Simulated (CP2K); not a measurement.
# PBE/DZVP-MOLOPT-SR-GTH (core potential) run of C2HBF2 (SMILES C#CB(F)F)

Aim: the energy change on altering one bond length of C2HBF2 at PBE/DZVP-MOLOPT-SR-GTH (core potential), from 2 runs. 

The calculation is run with CP2K 2026.2.

2 further runs of the same task are left out: 1 that didn't finish, 1 set aside as unsound or not needed. Runs told in other sessions of the task aren't counted.

## 1. The system as given

C2HBF2 has 6 atoms, charge 0, and is taken as a singlet. As SMILES, `C#CB(F)F`. The shape is that of a PBE0-D4/def2-TZVP optimisation.

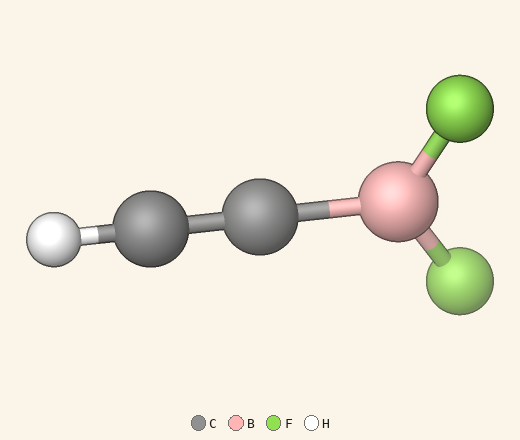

Viewed from a chosen angle; carbon grey, boron pink, fluorine green, hydrogen white.

## 2. A single-point energy at PBE/DZVP-MOLOPT-SR-GTH (core potential)

qs.inp

```
&GLOBAL
   PROJECT qs
   RUN_TYPE ENERGY
   PRINT_LEVEL MEDIUM
&END GLOBAL

&FORCE_EVAL
   METHOD Quickstep
   &DFT
      BASIS_SET_FILE_NAME BASIS_MOLOPT
      POTENTIAL_FILE_NAME GTH_POTENTIALS
      &QS
         METHOD GPW
         EPS_DEFAULT 1.0E-10
      &END QS
      &MGRID
         CUTOFF 400
         REL_CUTOFF 50
         NGRIDS 4
      &END MGRID
      &POISSON
         PERIODIC NONE
         POISSON_SOLVER MULTIPOLE
      &END POISSON
      &SCF
         SCF_GUESS ATOMIC
         EPS_SCF 1.0E-06
         MAX_SCF 80
         ADDED_MOS 3
         &DIAGONALIZATION
            ALGORITHM STANDARD
         &END DIAGONALIZATION
         &MIXING
            METHOD BROYDEN_MIXING
            ALPHA 0.2
            NBUFFER 8
         &END MIXING
      &END SCF
      &XC
         &XC_FUNCTIONAL PBE
         &END XC_FUNCTIONAL
      &END XC
      &PRINT
         &MOMENTS
            PERIODIC F
            REFERENCE COM
            MAX_MOMENT 1
         &END MOMENTS
         &MO ON
            ENERGIES T
            OCCUPATION_NUMBERS T
            NDIGITS 6
            &EACH
               QS_SCF 0
            &END EACH
            ADD_LAST NUMERIC
         &END MO
         &HIRSHFELD OFF
         &END HIRSHFELD
      &END PRINT
   &END DFT
   &SUBSYS
      &CELL
         ABC 10.3 8.9 10.9
         PERIODIC NONE
      &END CELL
      &COORD
         C      4.081950     5.112550     6.542750
         C      4.747050     4.767950     5.601050
         B      5.587650     4.332550     4.410950
         F      5.119250     3.482250     3.522750
         F      6.807350     4.793450     4.235250
         H      3.492650     5.417750     7.377250
      &END COORD
      &KIND C
         BASIS_SET DZVP-MOLOPT-SR-GTH-q4
         POTENTIAL GTH-PBE-q4
      &END KIND
      &KIND B
         BASIS_SET DZVP-MOLOPT-SR-GTH-q3
         POTENTIAL GTH-PBE-q3
      &END KIND
      &KIND F
         BASIS_SET DZVP-MOLOPT-SR-GTH-q7
         POTENTIAL GTH-PBE-q7
      &END KIND
      &KIND H
         BASIS_SET DZVP-MOLOPT-SR-GTH-q1
         POTENTIAL GTH-PBE-q1
      &END KIND
   &END SUBSYS
&END FORCE_EVAL
```

Run with:

```console
$ OMP_NUM_THREADS=1 cp2k.psmp qs.inp > qs.out
```

The program printed, shortened:

```text
CP2K| version string:                                       CP2K version 2026.2
[...]
 GLOBAL| Method name                                                        CP2K
[...]
 GLOBAL| Run type                                                         ENERGY
[...]
 DFT| Spin restricted Kohn-Sham (RKS) calculation                            RKS
 DFT| Multiplicity                                                             1
[...]
 DFT| Charge                                                                   0
[...]
 FUNCTIONAL| PBE:
 QS| Method:                                                                 GPW
[...]
 QS| Density cutoff [a.u.]:                                                200.0
[...]
 QS| Relative density cutoff [a.u.]:                                        25.0
[...]
                             - Atoms:                                          6
[...]
                             - Spherical basis functions:                     70
[...]
 Number of electrons:                                                         26
[...]
     1 NoMix/Diag. 0.20E+00    0.9     1.44418184       -62.8122175500 -6.28E+01
[...]
    22 Broy./Diag. 0.20E+00    1.2     0.00000039       -63.3173906819  5.24E-06
  *** SCF run converged in    22 steps ***
[...]
  Overlap energy of the core charge distribution:               0.00001745467032
  Self energy of the core charge distribution:               -162.76479424082052
  Core Hamiltonian energy:                                     47.06792232736344
  Hartree energy:                                              66.55915600413955
  Exchange-correlation energy:                                -14.17969222720439
  Total energy:                                               -63.31739068185159
[...]
                     Mulliken Population Analysis
 #  Atom  Element  Kind  Atomic population                           Net charge
       1     C        1          3.916492                              0.083508
       2     C        1          3.977037                              0.022963
       3     B        2          2.819509                              0.180491
       4     F        3          7.164537                             -0.164537
       5     F        3          7.164248                             -0.164248
       6     H        4          0.958178                              0.041822
 # Total charge                             26.000000                 -0.000000
[...]
  Dipole moment [Debye]
    X= -0.1042936E+01 Y=  0.5411930E+00 Z=  0.1474044E+01  Total=      1.8850494
 ENERGY| Total FORCE_EVAL ( QS ) energy [hartree]            -63.317390681851592
[...]
```

Wall time 27 s (1 thread of Intel Xeon 6975P-C (Granite Rapids), shared host); peak memory 1.4 GiB.

## 3. The distorted shape, same level

run.inp

```
&global
 project_name run
 run_type ENERGY
 print_level MEDIUM
&end global

&force_eval
 method Quickstep
 &dft
  basis_set_file_name BASIS_MOLOPT
  potential_file_name GTH_POTENTIALS
  &qs
   method GPW
   eps_default 1.0E-10
  &end qs
  &mgrid
   cutoff 400
   rel_cutoff 50
   ngrids 4
  &end mgrid
  &poisson
   periodic NONE
   poisson_solver MULTIPOLE
  &end poisson
  &scf
   scf_guess ATOMIC
   eps_scf 1.0E-06
   max_scf 100
   added_mos 10
   &diagonalization
    algorithm STANDARD
   &end diagonalization
   &mixing
    method BROYDEN_MIXING
    alpha 0.3
    nbuffer 8
   &end mixing
  &end scf
  &xc
   &xc_functional PBE
   &end xc_functional
  &end xc
  &print
   &moments
    periodic F
    reference COM
    max_moment 1
   &end moments
   &mo ON
    energies T
    occupation_numbers T
    ndigits 6
    &each
     qs_scf 0
    &end each
    add_last NUMERIC
   &end mo
   &hirshfeld OFF
   &end hirshfeld
  &end print
 &end dft
 &subsys
  &cell
   abc 10.7 9.2 11.4
   periodic NONE
  &end cell
  &coord
   C      4.071812     5.371394     7.090257
   C      4.736912     5.026793     6.148557
   B      5.997787     4.373706     4.363443
   F      5.529387     3.523406     3.475243
   F      7.217488     4.834606     4.187743
   H      3.482512     5.676593     7.924757
  &end coord
  &kind C
   basis_set DZVP-MOLOPT-SR-GTH-q4
   potential GTH-PBE-q4
  &end kind
  &kind B
   basis_set DZVP-MOLOPT-SR-GTH-q3
   potential GTH-PBE-q3
  &end kind
  &kind F
   basis_set DZVP-MOLOPT-SR-GTH-q7
   potential GTH-PBE-q7
  &end kind
  &kind H
   basis_set DZVP-MOLOPT-SR-GTH-q1
   potential GTH-PBE-q1
  &end kind
 &end subsys
&end force_eval
```

Run with:

```console
$ OMP_NUM_THREADS=1 cp2k.psmp -i run.inp -o run.out
```

The program printed, shortened:

```text
CP2K| version string:                                       CP2K version 2026.2
[...]
 GLOBAL| Method name                                                        CP2K
[...]
 GLOBAL| Run type                                                         ENERGY
[...]
 DFT| Spin restricted Kohn-Sham (RKS) calculation                            RKS
 DFT| Multiplicity                                                             1
[...]
 DFT| Charge                                                                   0
[...]
 FUNCTIONAL| PBE:
 QS| Method:                                                                 GPW
[...]
 QS| Density cutoff [a.u.]:                                                200.0
[...]
 QS| Relative density cutoff [a.u.]:                                        25.0
[...]
                             - Atoms:                                          6
[...]
                             - Spherical basis functions:                     70
[...]
 Number of electrons:                                                         26
[...]
     1 NoMix/Diag. 0.30E+00    1.3     1.41969883       -62.6823470716 -6.27E+01
[...]
    20 Broy./Diag. 0.30E+00    1.8     0.00000028       -63.2036911542  2.01E-06
  *** SCF run converged in    20 steps ***
[...]
  Overlap energy of the core charge distribution:               0.00001705615640
  Self energy of the core charge distribution:               -162.76479424082052
  Core Hamiltonian energy:                                     46.62090535160501
  Hartree energy:                                              66.95827706211151
  Exchange-correlation energy:                                -14.01809638323900
  Total energy:                                               -63.20369115418660
[...]
  Dipole moment [Debye]
    X=  0.3078709E+00 Y= -0.1619919E+00 Z= -0.4329476E+00  Total=      0.5554002
 ENERGY| Total FORCE_EVAL ( QS ) energy [hartree]            -63.203691154186600
[...]
```

Run time: 36 s. Hardware: 1 thread of Intel Xeon 6975P-C (Granite Rapids), shared host; peak memory 1.7 GiB.

## 4. Outcome

At PBE/DZVP-MOLOPT-SR-GTH (core potential):

| quantity | value |
| --- | --- |
| first shape: total energy | -63.31739 Eh |
| first shape: dipole moment | 1.89 D |
| first shape: HOMO energy | -7.52 eV |
| first shape: LUMO energy | -2.36 eV |
| first shape: HOMO–LUMO gap | 5.15 eV |
| distorted shape: total energy | -63.20369 Eh |
| distorted shape: dipole moment | 0.56 D |
| distorted shape: HOMO energy | -6.65 eV |
| distorted shape: LUMO energy | -2.58 eV |
| distorted shape: HOMO–LUMO gap | 4.06 eV |
| energy change with the C2–B3 bond stretched from 1.521 to 2.281 Å | 3.094 eV |

What this shows: With the C2–B3 bond stretched from 1.521 to 2.281 Å the energy rises by 3.09 eV (299 kJ/mol). The first shape isn't relaxed at this level, so the change isn't measured from a minimum.
